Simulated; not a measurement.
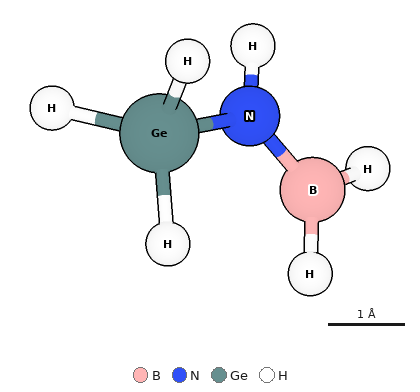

Fig. 1: The starting structure (ball-and-stick view, seen at a tilt). Sticks mark near contacts. Bond lengths as drawn: B–H 1.20 Å, B–N 1.39 Å, Ge–H 1.53 to 1.54 Å, Ge–N 1.85 Å and H–N 1.01 Å.

Geometry relaxation, with input and output: GeBNH6 (charge −1)

GeBNH6, charge −1, multiplicity 2, computed with PBE0/def2-SVP, UKS.

The geometry comes from this level: PBE0-D4/def2-TZVP. Figures and captions count atoms from 1; the log counts them from 0 in places.

## The input
```yaml
crystal:
  periodic: [false, false, false]
  atoms:
    - {symbol: B, position_ang: [-0.874000, 0.629500, -1.162900]}
    - {symbol: N, position_ang: [-0.023300, 0.687100, -0.062700]}
    - {symbol: Ge, position_ang: [0.665200, -0.761400, 0.866600]}
    - {symbol: H, position_ang: [-1.217900, -0.440700, -1.581000]}
    - {symbol: H, position_ang: [-1.249100, 1.647000, -1.674800]}
    - {symbol: H, position_ang: [0.253900, 1.598400, 0.272500]}
    - {symbol: H, position_ang: [2.201600, -0.714800, 0.804900]}
    - {symbol: H, position_ang: [0.114900, -2.015200, 0.184600]}
    - {symbol: H, position_ang: [0.217300, -0.676000, 2.335700]}
basis:
  gaussian:
    orbitals: def2-SVP
total_charge: -1
magnetization:
  spin_polarized: true
  initial_magnetization: 1
hamiltonian:
  xc: pbe0
relax: {}
```

Machine: 1 thread of Arm Neoverse V2, 24 GiB of memory available, shared host.

Launch command:
```bash
dft run run.yaml --threads 1 --pin off --max-ram 3480MiB --events-out events.jsonl --progress --plain --runs-dir runs
```

## What the program printed
```
The last accepted step is kept in runs//last_step.txt (removed where the run ends without a failure and the disk answers)
Functional definition: PBE0
  name "PBE0"
  parameter a = 0.25
  parameter kappa = 0.804
  parameter beta = 0.06672455060314922
  exchange = (1 - a)*pbe_x(kappa = kappa, mu = beta*pi^2/3) + a*exact_x
  correlation = pbe_c(beta = beta)
996 factors; integrals over basis functions are off by at most 3.6e-4 eV
mean field evaluation 1: about -58758.7193 eV, gradient 2.6e1 eV
mean field evaluation 2: about -58750.9077 eV, gradient 4.4e1 eV
mean field evaluation 4: about -58761.9422 eV, gradient 2.9e0 eV
mean field evaluation 8: about -58762.0212 eV, gradient 1.1e-1 eV
mean field evaluation 16: about -58762.0215 eV, gradient 3.0e-3 eV
mean field evaluation 32: about -58762.0097 eV, gradient 2.3e0 eV
mean field -58762.05768796 eV, -2159.4657896794 hartree, gradient 1.6e-5 eV, S^2 0.756516; 5 other end points of the search recorded, 0 dependent functions left out
the calculation of the forces begins
reference -58762.05771817 eV, -2159.4657907895 hartree; 26, 25 occupied and 64, 65 virtual orbitals, 996 factors
relax step   1: F+E_penalty+E_count = -58762.05768796 eV  Δ(F+E_penalty+E_count) = +0.000e0 eV  max|allowed force component| = 2.160e0 eV/Å  Δτ_max = 0.0000 Å  (153 SCF iters, accepted)
these checks for a lower state are left out or cut short: starts, cluster_reference, orbital_swaps, neighbouring_geometries, increment
996 factors; integrals over basis functions are off by at most 3.7e-4 eV
mean field -58762.43324149 eV, -2159.4795910168 hartree, gradient 1.5e-5 eV, S^2 0.759153; 1 other end points of the search recorded, 0 dependent functions left out
[... from here on the field's lines of each further geometry are left out, up to the last ...]
relax step   2: F+E_penalty+E_count = -58762.43324149 eV  Δ(F+E_penalty+E_count) = -3.756e-1 eV  max|allowed force component| = 9.221e-1 eV/Å  Δτ_max = 0.1570 Å  (58 SCF iters, accepted)
relax step   3: F+E_penalty+E_count = -58762.69285642 eV  Δ(F+E_penalty+E_count) = -2.596e-1 eV  max|allowed force component| = 1.483e0 eV/Å  Δτ_max = 0.1959 Å  (39 SCF iters, accepted)
relax step   4: F+E_penalty+E_count = -58762.88946597 eV  Δ(F+E_penalty+E_count) = -1.966e-1 eV  max|allowed force component| = 2.115e0 eV/Å  Δτ_max = 0.1938 Å  (39 SCF iters, accepted)
relax step   5: F+E_penalty+E_count = -58763.10700003 eV  Δ(F+E_penalty+E_count) = -2.175e-1 eV  max|allowed force component| = 1.638e0 eV/Å  Δτ_max = 0.1954 Å  (40 SCF iters, accepted)
relax step   6: F+E_penalty+E_count = -58763.20845586 eV  Δ(F+E_penalty+E_count) = -1.015e-1 eV  max|allowed force component| = 7.783e-1 eV/Å  Δτ_max = 0.1959 Å  (36 SCF iters, accepted)
relax step   7: F+E_penalty+E_count = -58763.23710407 eV  Δ(F+E_penalty+E_count) = -2.865e-2 eV  max|allowed force component| = 8.056e-1 eV/Å  Δτ_max = 0.1099 Å  (35 SCF iters, accepted)
relax step   8: F+E_penalty+E_count = -58763.27328095 eV  Δ(F+E_penalty+E_count) = -3.618e-2 eV  max|allowed force component| = 3.518e-1 eV/Å  Δτ_max = 0.0619 Å  (35 SCF iters, accepted)
relax step   9: F+E_penalty+E_count = -58763.28692133 eV  Δ(F+E_penalty+E_count) = -1.364e-2 eV  max|allowed force component| = 2.136e-1 eV/Å  Δτ_max = 0.1284 Å  (35 SCF iters, accepted)
relax step  10: F+E_penalty+E_count = -58763.26948934 eV  Δ(F+E_penalty+E_count) = +1.743e-2 eV  max|allowed force component| = 2.694e-1 eV/Å  Δτ_max = 0.1689 Å  (34 SCF iters, rejected (line search))
relax step  11: F+E_penalty+E_count = -58763.29489252 eV  Δ(F+E_penalty+E_count) = -7.971e-3 eV  max|allowed force component| = 9.795e-2 eV/Å  Δτ_max = 0.0844 Å  (34 SCF iters, accepted)
relax step  12: F+E_penalty+E_count = -58763.29561996 eV  Δ(F+E_penalty+E_count) = -7.274e-4 eV  max|allowed force component| = 6.467e-2 eV/Å  Δτ_max = 0.0409 Å  (35 SCF iters, accepted)
relax step  13: F+E_penalty+E_count = -58763.29648370 eV  Δ(F+E_penalty+E_count) = -8.637e-4 eV  max|allowed force component| = 1.486e-2 eV/Å  Δτ_max = 0.0224 Å  (34 SCF iters, accepted)
the calculation of the forces begins
reference -58763.29655669 eV, -2159.5113172652 hartree; 26, 25 occupied and 64, 65 virtual orbitals, 996 factors
relax step  14: F+E_penalty+E_count = -58763.29652642 eV  Δ(F+E_penalty+E_count) = -4.272e-5 eV  max|allowed force component| = 5.576e-3 eV/Å  Δτ_max = 0.0051 Å  (29 SCF iters, accepted)
996 factors; integrals over basis functions are off by at most 4.9e-4 eV
mean field evaluation 160: about -58763.2965 eV, gradient 6.3e-2 eV
```

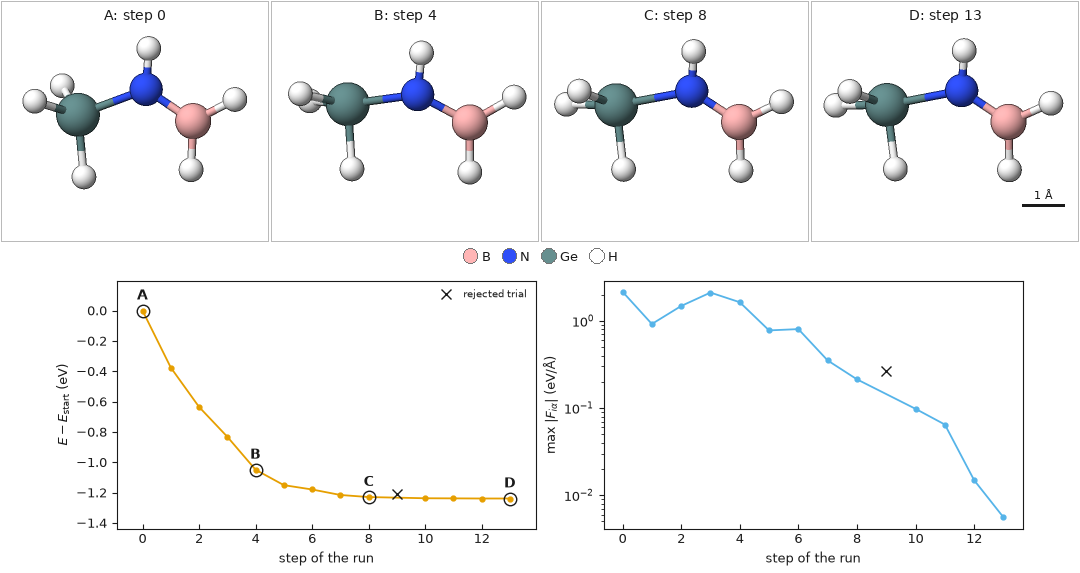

Fig. 2: Frames of the relaxation (ball-and-stick view, seen at a tilt) above the curves, on which the letters mark them (the first geometry is step 0 here and step 1 in the log).

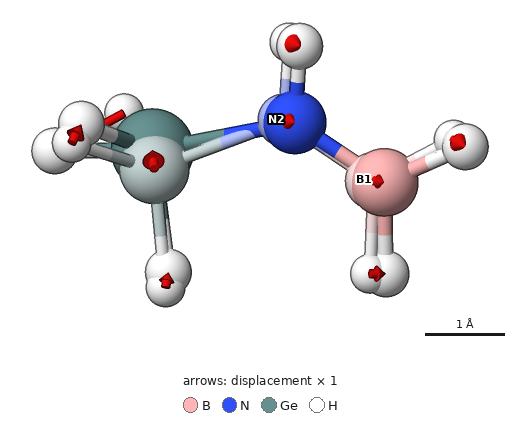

Fig. 3: Start (faint) and end (solid) with the displacements as red arrows, at true length (ball-and-stick view, seen at a tilt). The two geometries are laid on each other by the best rigid fit. Over 13 geometry steps the energy falls by 1.239 eV. The largest force component goes from 2.2 to 0.0056 eV/Å. The line search rejected the trial step at point 9 (counted from 0) and went back. The largest move after the best rigid fit is that of H9, 1.01 Å. Largest moves by element: H 1.01 Å, Ge 0.40 Å, N 0.20 Å, B 0.16 Å. Among the contacts that change: N2–Ge3 1.854 → 2.115 Å, Ge3–H9 1.538 → 1.681 Å, Ge3–H7 1.538 → 1.578 Å, Ge3–H8 1.530 → 1.569 Å. Among the angles that change: N2–Ge3–H9 109.1° → 164.4°, N2–Ge3–H7 109.1° → 94.0°, H8–Ge3–H9 111.5° → 96.7°. (Atoms are counted from 1 in the order of the input.)

```
mean field -58763.29652642 eV, -2159.5113161529 hartree, gradient 2.5e-5 eV, S^2 0.754722; 1 other end points of the search recorded, 0 dependent functions left out
the calculation of the forces begins
reference -58763.29655669 eV, -2159.5113172652 hartree; 26, 25 occupied and 64, 65 virtual orbitals, 996 factors
Total energy: -58763.29655669 eV, -2159.5113172652 hartree
Atom 0 at    -0.903875     0.701735    -1.306878 Å, force    -0.001526    -0.000081    -0.000684 eV/Å
Atom 1 at    -0.011685     0.762129    -0.260726 Å, force     0.000403     0.001026     0.000942 eV/Å
Atom 2 at     0.512180    -0.646919     1.227467 Å, force     0.004570    -0.005576     0.000254 eV/Å
Atom 3 at    -1.439948    -0.359372    -1.609629 Å, force    -0.000089     0.002363     0.001139 eV/Å
Atom 4 at    -1.195201     1.699669    -1.973824 Å, force     0.001000    -0.001813    -0.001009 eV/Å
Atom 5 at     0.366770     1.680951    -0.036420 Å, force    -0.001278     0.001286    -0.000187 eV/Å
Atom 6 at     2.062085    -0.520977     0.956558 Å, force    -0.001307     0.000817    -0.000466 eV/Å
Atom 7 at     0.056559    -1.847142     0.325455 Å, force    -0.000155     0.000188    -0.001412 eV/Å
Atom 8 at     0.641715    -1.516174     2.660897 Å, force    -0.001619     0.001790     0.001423 eV/Å
Dipole moment:     0.235219     0.172875     0.256117 e Å
```

## Trajectory as extended XYZ (Å, eV, eV/Å), 14 frames, from step=1 to step=14
```
9
Properties=species:S:1:pos:R:3:forces:R:3 step=1 energy=-58762.05769
B    -0.8740    0.6295   -1.1629   -1.3742  -0.0318  -2.0914
N    -0.0233    0.6871   -0.0627    2.1597  -0.5380   1.8752
Ge    0.6652   -0.7614    0.8666   -0.7718   0.5996   0.1778
H    -1.2179   -0.4407   -1.5810   -0.3160  -0.5456  -0.2141
H    -1.2491    1.6470   -1.6748   -0.3683   0.5727  -0.2197
H     0.2539    1.5984    0.2725    0.1343   0.2050   0.2288
H     2.2016   -0.7148    0.8049    0.5331   0.1656   0.0346
H     0.1149   -2.0152    0.1846   -0.1164  -0.1406  -0.1628
H     0.2173   -0.6760    2.3357    0.1195  -0.2869   0.3716
9
Properties=species:S:1:pos:R:3:forces:R:3 step=2 energy=-58762.43324
B    -0.8647    0.6363   -1.2391   -0.4433   0.3099  -0.6641
N     0.0979    0.6697   -0.1610    0.5604  -0.3384  -0.0045
Ge    0.6394   -0.7465    0.9188   -0.0616   0.9221  -0.1319
H    -1.2988   -0.4366   -1.6311   -0.0471  -0.1002   0.0073
H    -1.3616    1.6831   -1.6522   -0.1384   0.0014   0.1492
H     0.3223    1.5804    0.2339    0.0741  -0.0031  -0.0401
H     2.2038   -0.6496    0.9040   -0.0462  -0.1728   0.1673
H     0.1024   -1.9902    0.1812    0.0827  -0.0864   0.1049
H     0.2478   -0.7926    2.4284    0.0193  -0.5323   0.4119
9
Properties=species:S:1:pos:R:3:forces:R:3 step=3 energy=-58762.69286
B    -0.8739    0.6570   -1.3150    0.5178   0.5191   0.7482
N     0.2074    0.6810   -0.2872   -1.2245   0.2241  -1.4835
Ge    0.6183   -0.6705    0.9652    0.3527   0.1935   0.4666
H    -1.3613   -0.4282   -1.6699    0.2535   0.2880   0.0731
H    -1.4911    1.7187   -1.6196    0.2917  -0.5474   0.2575
H     0.3807    1.5951    0.1481    0.0110  -0.1835  -0.3366
H     2.2046   -0.6695    1.0195   -0.2651  -0.1237  -0.0049
H     0.1432   -1.9586    0.2335    0.1006   0.0022   0.0161
H     0.2606   -0.9710    2.5084   -0.0378  -0.3723   0.2633
9
Properties=species:S:1:pos:R:3:forces:R:3 step=4 energy=-58762.88947
B    -0.9006    0.6725   -1.3343    1.2711   0.3831   1.6995
N     0.2243    0.6822   -0.3582   -1.9850   0.6137  -2.1152
Ge    0.5918   -0.6117    1.0555    0.3132  -0.2359   0.5034
H    -1.3686   -0.4136   -1.7083    0.2402   0.3333   0.0379
H    -1.5463    1.7302   -1.5890    0.4437  -0.5459   0.0163
H     0.4528    1.6166    0.0127   -0.1566  -0.3499  -0.3032
H     2.1794   -0.6739    1.0458   -0.1632   0.0004   0.0790
H     0.1973   -1.9044    0.2631   -0.0507   0.0184   0.0155
H     0.2585   -1.1441    2.5955    0.0873  -0.2171   0.0668
9
Properties=species:S:1:pos:R:3:forces:R:3 step=5 energy=-58763.10700
B    -0.9487    0.6941   -1.3140    1.6383   0.0645   1.2301
N     0.2037    0.7016   -0.4395   -1.5462   0.5532  -1.0834
Ge    0.5864   -0.5944    1.1408   -0.0112  -0.3652   0.1512
H    -1.3613   -0.3846   -1.7386   -0.0600   0.1616   0.0881
H    -1.5470    1.7424   -1.6054    0.1764  -0.2055  -0.1091
H     0.4762    1.6479   -0.1274   -0.2464  -0.4340  -0.1485
H     2.1677   -0.6647    1.1087   -0.0474   0.0607   0.0015
H     0.1992   -1.8683    0.2971   -0.0286   0.0754   0.0334
H     0.3125   -1.3201    2.6611    0.1250   0.0893  -0.1632
9
Properties=species:S:1:pos:R:3:forces:R:3 step=6 energy=-58763.20846
B    -0.8867    0.7040   -1.2977    0.3197  -0.0383   0.5721
N     0.1631    0.7957   -0.3836   -0.7783  -0.4928  -0.5604
Ge    0.5480   -0.6760    1.1908   -0.0229   0.4677  -0.1684
H    -1.3461   -0.3970   -1.5873   -0.0110   0.0290  -0.0910
H    -1.4394    1.7059   -1.7650    0.1045  -0.0181  -0.1529
H     0.3903    1.7584   -0.1639    0.2529   0.2126   0.3199
H     2.1111   -0.6294    1.0460    0.0688  -0.0529   0.0575
H     0.1143   -1.8761    0.2882   -0.0128   0.0174  -0.0582
H     0.4340   -1.4316    2.6554    0.0791  -0.1247   0.0813
9
Properties=species:S:1:pos:R:3:forces:R:3 step=7 energy=-58763.23710
B    -0.9020    0.6838   -1.2567   -0.5452  -0.1583  -0.8056
N     0.0819    0.7507   -0.3247    0.7237   0.6538   0.5841
Ge    0.5347   -0.6114    1.1902   -0.0117  -0.0762   0.0347
H    -1.3424   -0.3989   -1.5903   -0.2601  -0.1921  -0.0383
H    -1.3430    1.6861   -1.8124   -0.0428   0.1081  -0.1131
H     0.3831    1.7119   -0.1373    0.0472  -0.2583   0.2340
H     2.0933   -0.6281    1.0237    0.1694   0.0981  -0.0466
H     0.0864   -1.7887    0.2611   -0.0707  -0.0889   0.0310
H     0.4965   -1.4516    2.6293   -0.0097  -0.0861   0.1198
9
Properties=species:S:1:pos:R:3:forces:R:3 step=8 energy=-58763.27328
B    -0.8949    0.6961   -1.3021   -0.1579  -0.1562  -0.0314
N     0.0801    0.7593   -0.3325    0.0452   0.3518   0.1446
Ge    0.5448   -0.6188    1.2093    0.0075  -0.1522   0.0012
H    -1.3808   -0.3856   -1.6116   -0.0343  -0.0140  -0.0522
H    -1.3358    1.7038   -1.8615    0.0689   0.0117  -0.0612
H     0.3632    1.7155   -0.1032    0.0762  -0.1905   0.0835
H     2.1114   -0.6136    1.0217   -0.0015   0.0560  -0.0467
H     0.0662   -1.8102    0.3069   -0.0010  -0.0022  -0.0053
H     0.5343   -1.4927    2.6559   -0.0033   0.0955  -0.0324
9
Properties=species:S:1:pos:R:3:forces:R:3 step=9 energy=-58763.28692
B    -0.9156    0.7070   -1.3159    0.1258   0.0585   0.1876
N    -0.0137    0.7530   -0.2711   -0.0124  -0.2136  -0.2136
Ge    0.5307   -0.6599    1.2288   -0.2080   0.0644   0.0013
H    -1.4411   -0.3445   -1.6671   -0.0062  -0.0159   0.0815
H    -1.2303    1.7273   -1.9308    0.0082   0.0394  -0.0930
H     0.3891    1.6638   -0.0613   -0.0765   0.0570   0.0762
H     2.0736   -0.5181    0.9663    0.0742  -0.0314  -0.0016
H     0.0787   -1.8809    0.3494    0.0301   0.0501  -0.0118
H     0.6172   -1.4939    2.6847    0.0648  -0.0085  -0.0266
9
Properties=species:S:1:pos:R:3:forces:R:3 step=10 energy=-58763.26949 accepted=F
B    -0.9173    0.7119   -1.3091    0.1316  -0.1891  -0.1015
N    -0.0134    0.7383   -0.2706   -0.2694   0.1894   0.2026
Ge    0.5078   -0.6480    1.2331    0.0277  -0.0827  -0.0095
H    -1.5257   -0.3208   -1.5710    0.0382  -0.0163  -0.0757
H    -1.1075    1.6890   -2.0402   -0.1158   0.0545   0.1289
H     0.3224    1.6617   -0.0052    0.2454   0.0406  -0.1371
H     2.0556   -0.4949    0.9734    0.0232   0.0399  -0.0185
H     0.0952   -1.8500    0.3175   -0.0299  -0.0605  -0.0070
H     0.6714   -1.5334    2.6550   -0.0510   0.0242   0.0179
9
Properties=species:S:1:pos:R:3:forces:R:3 step=11 energy=-58763.29489
B    -0.9005    0.7019   -1.3060    0.0045   0.0444  -0.0005
N    -0.0151    0.7773   -0.2558    0.0471   0.0305   0.0286
Ge    0.5120   -0.6408    1.2229    0.0980  -0.0060   0.0347
H    -1.4201   -0.3700   -1.5894   -0.0353  -0.0238  -0.0489
H    -1.2007    1.6891   -1.9890    0.0140  -0.0378   0.0382
H     0.3588    1.6971   -0.0248   -0.0184  -0.0262  -0.0302
H     2.0696   -0.5440    0.9491   -0.0812   0.0234  -0.0055
H     0.0465   -1.8380    0.3257   -0.0230  -0.0090  -0.0391
H     0.6381   -1.5188    2.6502   -0.0054   0.0044   0.0227
9
Properties=species:S:1:pos:R:3:forces:R:3 step=12 energy=-58763.29562
B    -0.9068    0.7037   -1.3063    0.0023  -0.0289  -0.0215
N     0.0028    0.7540   -0.2749   -0.0179   0.0031   0.0571
Ge    0.5090   -0.6491    1.2282    0.0127  -0.0181  -0.0647
H    -1.4419   -0.3568   -1.6151   -0.0082   0.0104   0.0148
H    -1.2130    1.7065   -1.9574    0.0066   0.0151  -0.0150
H     0.3825    1.6711   -0.0456   -0.0089   0.0090  -0.0062
H     2.0589   -0.5095    0.9661    0.0076  -0.0154   0.0185
H     0.0653   -1.8531    0.3219    0.0110   0.0143   0.0263
H     0.6319   -1.5127    2.6661   -0.0052   0.0103  -0.0093
9
Properties=species:S:1:pos:R:3:forces:R:3 step=13 energy=-58763.29648
B    -0.9048    0.7017   -1.3067    0.0075  -0.0003   0.0025
N    -0.0101    0.7600   -0.2622   -0.0116   0.0029  -0.0137
Ge    0.5139   -0.6480    1.2258   -0.0077   0.0053   0.0149
H    -1.4421   -0.3585   -1.6109    0.0018   0.0043   0.0013
H    -1.1958    1.7017   -1.9709   -0.0034  -0.0053  -0.0001
H     0.3659    1.6797   -0.0376    0.0071   0.0023   0.0035
H     2.0641   -0.5214    0.9585    0.0013  -0.0016  -0.0028
H     0.0590   -1.8484    0.3241    0.0025  -0.0038   0.0000
H     0.6385   -1.5127    2.6628    0.0024  -0.0038  -0.0055
9
Properties=species:S:1:pos:R:3:forces:R:3 step=14 energy=-58763.29653
B    -0.9039    0.7017   -1.3069   -0.0015  -0.0001  -0.0007
N    -0.0117    0.7621   -0.2607    0.0004   0.0010   0.0009
Ge    0.5122   -0.6469    1.2275    0.0046  -0.0056   0.0003
H    -1.4399   -0.3594   -1.6096   -0.0001   0.0024   0.0011
H    -1.1952    1.6997   -1.9738    0.0010  -0.0018  -0.0010
H     0.3668    1.6810   -0.0364   -0.0013   0.0013  -0.0002
H     2.0621   -0.5210    0.9566   -0.0013   0.0008  -0.0005
H     0.0566   -1.8471    0.3255   -0.0002   0.0002  -0.0014
H     0.6417   -1.5162    2.6609   -0.0016   0.0018   0.0014
```

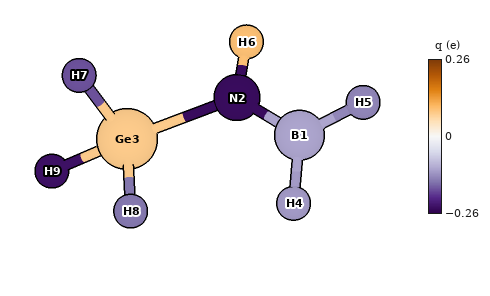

Fig. 4: Mulliken charges, as the colour of each atom (ball-and-stick view, seen at a tilt; atoms are numbered from 1 in the order of the input). By element: B −0.11, N −0.24, Ge +0.08 and H −0.24 to +0.09 e.

## Results in brief

```tsv
quantity	value
outcome	converged
total energy	−2159.511317 hartree
basis functions	90
largest force	0.007 eV/Å
⟨S²⟩	0.755
SCF solution under orbital rotations	stable
wall time	85 s
peak memory	0.26 GiB
```
